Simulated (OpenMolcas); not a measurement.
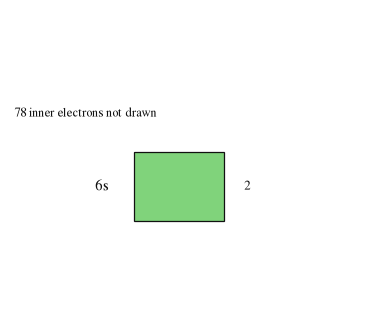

**Figure 1.** The outer shells of the leading configuration of the lowest level: a box for each of the 2l + 1 orbitals, shaded by the share of the shell that is filled, with the electron count at the right.

Multiconfigurational calculation for At⁵⁺

At⁵⁺. Computed at this level: state-averaged SS-RASPT2, IPEA shift 0.25, imaginary shift 0.1 hartree, closed shells 5d correlated, active space 2 electrons in the shells 6s 6p 6d; RAS3 6d with at most 2 electrons, basis ANO-R2, X2C scalar Hamiltonian, spin-orbit coupling by RASSI with atomic mean-field integrals (OpenMolcas).

## Results in brief

- outcome: converged
- lowest level: 6s² ¹S₀
- first excited level: 6s 6p ³P°₀, 96,040 cm⁻¹
- energy of the lowest spin-free term: −22862.81461 hartree
- energy of the lowest spin-orbit level: −22862.81492 hartree
- CASPT2 correlation energy: −0.4076 hartree
- largest spread among components of a term: 21.3 cm⁻¹
- lowest reference weight: 0.935
- hardware: 1 CPU thread, shared host
- wall time: 5.5 s

## Notes

The run is of multi-state type; this report uses its single-state energies. Limits: extra active shells serve correlation only, their own levels not computed; spin-orbit splittings of 6p ions too small; only configurations of the active space are included.

## Input file
```
&GATEWAY
Coord
1

At 0.0 0.0 0.0
Basis=ANO-R2
Group=XYZ
NoMove
AngMom=0.0 0.0 0.0
AMFI
&SEWARD
&RASSCF
FileOrb=start.orb
Symmetry=1
Spin=3
nActEl=2 0 0
Inactive=20 19
Ras2=1 3
CIRoot=3 3 1
SDav=3
CIMx=300
Iter=120 100
PrWF=0.3
OrbListing=Nothing
MaxOrb=0
Atom
>>> COPY $Project.JobIph JOBPRE
&RASSCF
FileOrb=start.orb
Symmetry=1
Spin=3
nActEl=2 0 2
Inactive=20 19
Ras2=1 3
Ras3=5 0
CIRoot=3 3 1
SDav=18
CIMx=300
Iter=120 100
PrWF=0.3
OrbListing=Nothing
MaxOrb=0
Thrs=2.0e-7 1.0e-1 5.0e-4
Atom
>>> COPY $Project.JobIph JOB001
&RASSCF
FileOrb=start.orb
Symmetry=1
Spin=1
nActEl=2 0 2
Inactive=20 19
Ras2=1 3
Ras3=5 0
CIRoot=7 7 1
SDav=27
CIMx=300
Iter=120 100
PrWF=0.3
OrbListing=Nothing
MaxOrb=0
Thrs=2.0e-7 1.0e-1 5.0e-4
Atom
>>> COPY $Project.JobIph JOB002
&RASSCF
FileOrb=start.orb
Symmetry=2
Spin=3
nActEl=2 0 2
Inactive=20 19
Ras2=1 3
Ras3=5 0
CIRoot=3 3 1
SDav=18
CIMx=300
Iter=120 100
PrWF=0.3
OrbListing=Nothing
MaxOrb=0
Thrs=2.0e-7 1.0e-1 5.0e-4
Atom
>>> COPY $Project.JobIph JOB003
&RASSCF
FileOrb=start.orb
Symmetry=2
Spin=1
nActEl=2 0 2
Inactive=20 19
Ras2=1 3
Ras3=5 0
CIRoot=3 3 1
SDav=18
CIMx=300
Iter=120 100
PrWF=0.3
OrbListing=Nothing
MaxOrb=0
Thrs=2.0e-7 1.0e-1 5.0e-4
Atom
>>> COPY $Project.JobIph JOB004
&RASSI
NrOfJobIphs=4 3 7 3 3
1 2 3
1 2 3 4 5 6 7
1 2 3
1 2 3
IphNames
JOB001
JOB002
JOB003
JOB004
EJob
SpinOrbit
DIPRint=1.0
SOCoupling=1000.0
Subsets=2
MEES
Property=10
'ANGMOM' 1 'ANGMOM' 2 'ANGMOM' 3 'MLTPL  1' 1 'MLTPL  1' 2 'MLTPL  1' 3
'AMFI' 1 'AMFI' 2 'AMFI' 3 'MLTPL  2' 6
SOProperty=3
'ANGMOM' 1 'ANGMOM' 2 'ANGMOM' 3
>>> COPY JOB001 $Project.JobIph
&CASPT2
Multistate=3 1 2 3
Frozen=15 19
IPEA=0.25
Imaginary=0.1
MaxIter=60
WThr=0.0 0.3 0.05
PrWF=0.5
NoMix
>>> COPY JOB002 $Project.JobIph
&CASPT2
Multistate=7 1 2 3 4 5 6 7
Frozen=15 19
IPEA=0.25
Imaginary=0.1
MaxIter=60
WThr=0.0 0.3 0.05
PrWF=0.5
NoMix
>>> COPY JOB003 $Project.JobIph
&CASPT2
Multistate=3 1 2 3
Frozen=15 19
IPEA=0.25
Imaginary=0.1
MaxIter=60
WThr=0.0 0.3 0.05
PrWF=0.5
NoMix
>>> COPY JOB004 $Project.JobIph
&CASPT2
Multistate=3 1 2 3
Frozen=15 19
IPEA=0.25
Imaginary=0.1
MaxIter=60
WThr=0.0 0.3 0.05
PrWF=0.5
NoMix
```

The file start.orb holds starting orbitals from an earlier step. A driver script formed the levels outside the program, from RASSI's spin-orbit matrix and the CASPT2 energies (for multi-state variants, the effective Hamiltonian), averaged over the components of each term or state. The log and the time are those of the CASPT2 step.

## The program's output (extracts)
```
--- CASPT2 ---
Orbital specifications:
      -----------------------

      Symmetry species                           1   2
                                                ag  au
      Frozen orbitals                           15  19
      Inactive orbitals                          5   0
      Active orbitals                            6   3
      Secondary orbitals                        16  20
      Deleted orbitals                           0   0
      Number of basis functions                 42  42
Type of calculation                        MS-CASPT2
      Fock operator                              state-specific
      IPEA shift                                 0.25
      Real shift                                 0.00
      Imaginary shift                            0.10
      The input orbitals will be transformed to quasi-canonical
Reference energy:      -22861.2469815181
      E2 (Non-variational):      -0.3867715673
      Shift correction:          -0.0001131680
      E2 (Variational):          -0.3868847353
      Total energy:          -22861.6338662533
      Residual norm:              0.0000002289
      Reference weight:           0.94408
      Contributions to the CASPT2 correlation energy
      Active & Virtual Only:         -0.0007632086
      One Inactive Excited:          -0.0966540865
      Two Inactive Excited:          -0.2893542722
Reference energy:      -22861.2469815181
      E2 (Non-variational):      -0.3867715606
      Shift correction:          -0.0001131680
      E2 (Variational):          -0.3868847285
      Total energy:          -22861.6338662466
      Residual norm:              0.0000002289
      Reference weight:           0.94408
      Contributions to the CASPT2 correlation energy
      Active & Virtual Only:         -0.0007632086
      One Inactive Excited:          -0.0966540798
      Two Inactive Excited:          -0.2893542722
::    CASPT2 Root  1     Total energy: -22861.63386625
::    CASPT2 Root  2     Total energy: -22861.63386625
::    CASPT2 Root  3     Total energy: -22861.63386627
::    MS-CASPT2 Root  1     Total energy: -22861.63386627
::    MS-CASPT2 Root  2     Total energy: -22861.63386625
::    MS-CASPT2 Root  3     Total energy: -22861.63386625
--- CASPT2 ---
Orbital specifications:
      -----------------------

      Symmetry species                           1   2
                                                ag  au
      Frozen orbitals                           15  19
      Inactive orbitals                          5   0
      Active orbitals                            6   3
      Secondary orbitals                        16  20
      Deleted orbitals                           0   0
      Number of basis functions                 42  42
Type of calculation                        MS-CASPT2
      Fock operator                              state-specific
      IPEA shift                                 0.25
      Real shift                                 0.00
      Imaginary shift                            0.10
      The input orbitals will be transformed to quasi-canonical
Reference energy:      -22862.4070397723
      E2 (Non-variational):      -0.4074688476
      Shift correction:          -0.0000993167
      E2 (Variational):          -0.4075681643
      Total energy:          -22862.8146079366
      Residual norm:              0.0000006290
      Reference weight:           0.94393
      Contributions to the CASPT2 correlation energy
      Active & Virtual Only:         -0.0052211554
      One Inactive Excited:          -0.1135760223
      Two Inactive Excited:          -0.2886716699
Reference energy:      -22861.2806269634
      E2 (Non-variational):      -0.3569603852
      Shift correction:          -0.0000892193
      E2 (Variational):          -0.3570496045
      Total energy:          -22861.6376765678
      Residual norm:              0.0000002511
      Reference weight:           0.95167
      Contributions to the CASPT2 correlation energy
      Active & Virtual Only:         -0.0009857086
      One Inactive Excited:          -0.0670976564
      Two Inactive Excited:          -0.2888770203
::    CASPT2 Root  1     Total energy: -22862.81460794
::    CASPT2 Root  2     Total energy: -22861.63767657
::    CASPT2 Root  3     Total energy: -22861.63772746
::    CASPT2 Root  4     Total energy: -22861.63763057
::    CASPT2 Root  5     Total energy: -22861.63763100
::    CASPT2 Root  6     Total energy: -22861.63764047
::    CASPT2 Root  7     Total energy: -22861.51476840
::    MS-CASPT2 Root  1     Total energy: -22862.81702377
::    MS-CASPT2 Root  2     Total energy: -22861.63789070
::    MS-CASPT2 Root  3     Total energy: -22861.63782552
::    MS-CASPT2 Root  4     Total energy: -22861.63764280
::    MS-CASPT2 Root  5     Total energy: -22861.63757892
::    MS-CASPT2 Root  6     Total energy: -22861.63737030
::    MS-CASPT2 Root  7     Total energy: -22861.51235038
--- CASPT2 ---
Orbital specifications:
      -----------------------

      Symmetry species                           1   2
                                                ag  au
      Frozen orbitals                           15  19
      Inactive orbitals                          5   0
      Active orbitals                            6   3
      Secondary orbitals                        16  20
      Deleted orbitals                           0   0
      Number of basis functions                 42  42
Type of calculation                        MS-CASPT2
      Fock operator                              state-specific
      IPEA shift                                 0.25
      Real shift                                 0.00
      Imaginary shift                            0.10
      The input orbitals will be transformed to quasi-canonical
Reference energy:      -22861.8977897143
      E2 (Non-variational):      -0.3728321771
      Shift correction:          -0.0000862827
      E2 (Variational):          -0.3729184598
      Total energy:          -22862.2707081741
      Residual norm:              0.0000000993
      Reference weight:           0.95012
      Contributions to the CASPT2 correlation energy
      Active & Virtual Only:         -0.0007761643
      One Inactive Excited:          -0.0831423223
      Two Inactive Excited:          -0.2889136904
Reference energy:      -22861.8977897143
      E2 (Non-variational):      -0.3728321934
      Shift correction:          -0.0000862828
      E2 (Variational):          -0.3729184762
      Total energy:          -22862.2707081905
      Residual norm:              0.0000000993
      Reference weight:           0.95012
      Contributions to the CASPT2 correlation energy
      Active & Virtual Only:         -0.0007761645
      One Inactive Excited:          -0.0831423385
      Two Inactive Excited:          -0.2889136904
::    CASPT2 Root  1     Total energy: -22862.27070817
::    CASPT2 Root  2     Total energy: -22862.27070819
::    CASPT2 Root  3     Total energy: -22862.27070841
::    MS-CASPT2 Root  1     Total energy: -22862.27070841
::    MS-CASPT2 Root  2     Total energy: -22862.27070819
::    MS-CASPT2 Root  3     Total energy: -22862.27070817
--- CASPT2 ---
Orbital specifications:
      -----------------------

      Symmetry species                           1   2
                                                ag  au
      Frozen orbitals                           15  19
      Inactive orbitals                          5   0
      Active orbitals                            6   3
      Secondary orbitals                        16  20
      Deleted orbitals                           0   0
      Number of basis functions                 42  42
Type of calculation                        MS-CASPT2
      Fock operator                              state-specific
      IPEA shift                                 0.25
      Real shift                                 0.00
      Imaginary shift                            0.10
      The input orbitals will be transformed to quasi-canonical
Reference energy:      -22861.7265267318
      E2 (Non-variational):      -0.4253699704
      Shift correction:          -0.0001422194
      E2 (Variational):          -0.4255121898
      Total energy:          -22862.1520389216
      Residual norm:              0.0000002824
      Reference weight:           0.93545
      Contributions to the CASPT2 correlation energy
      Active & Virtual Only:         -0.0049462956
      One Inactive Excited:          -0.1315827134
      Two Inactive Excited:          -0.2888409614
Reference energy:      -22861.7265267318
      E2 (Non-variational):      -0.4253715828
      Shift correction:          -0.0001422247
      E2 (Variational):          -0.4255138075
      Total energy:          -22862.1520405393
      Residual norm:              0.0000002825
      Reference weight:           0.93545
      Contributions to the CASPT2 correlation energy
      Active & Virtual Only:         -0.0049462941
      One Inactive Excited:          -0.1315843277
      Two Inactive Excited:          -0.2888409610
::    CASPT2 Root  1     Total energy: -22862.15203892
::    CASPT2 Root  2     Total energy: -22862.15204054
::    CASPT2 Root  3     Total energy: -22862.15203887
::    MS-CASPT2 Root  1     Total energy: -22862.15204054
::    MS-CASPT2 Root  2     Total energy: -22862.15203892
::    MS-CASPT2 Root  3     Total energy: -22862.15203887
```

## Spin-orbit levels, grouped by J and assigned

```csv
Configuration,Level,E (cm⁻¹),LS purity (%),Landé g
6s²,¹S₀,0,100,–
6s 6p,³P°₀,"96,040",100,–
6s 6p,³P°₁,"102,200",89,1.445
6s 6p,³P°₂,"131,100",100,1.501
6s 6p,¹P°₁,"151,000",89,1.056
6p²,³P₀,"221,500",81,–
```

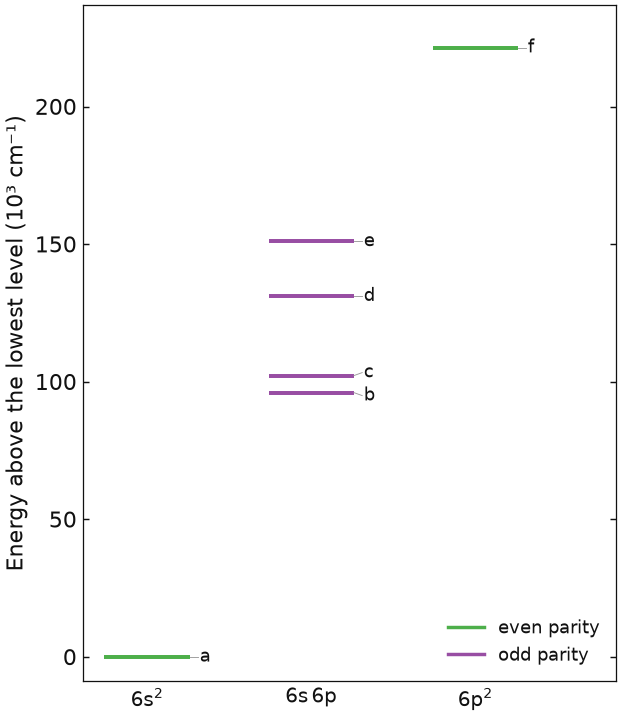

**Figure 2.** The lowest computed levels of At⁵⁺ (astatine, Z = 85), 6 of them lettered. a: 6s² ¹S₀ at 0; b: 6s 6p ³P°₀ at 96,000 cm⁻¹; c: 6s 6p ³P°₁ at 102,000 cm⁻¹; d: 6s 6p ³P°₂ at 131,000 cm⁻¹; e: 6s 6p ¹P°₁ at 151,000 cm⁻¹; f: 6p² ³P₀ at 221,000 cm⁻¹.

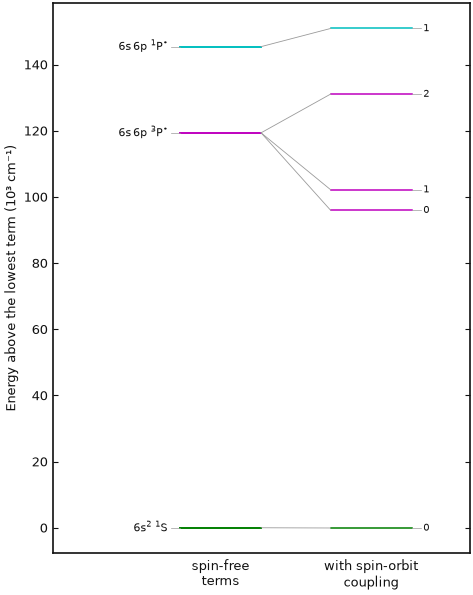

**Figure 3.** Terms of At VI (At⁵⁺) without and with spin-orbit coupling; numbers at the right are J. 6s² ¹S (at 0) gives the one level J = 0; 6s 6p ³P° (at 119,000 cm⁻¹) splits over 35,100 cm⁻¹ into J = 0, 1, 2 from the bottom up (normal); 6s 6p ¹P° (at 145,000 cm⁻¹) gives the one level J = 1. The ground level lies 67.7 cm⁻¹ below the lowest term.
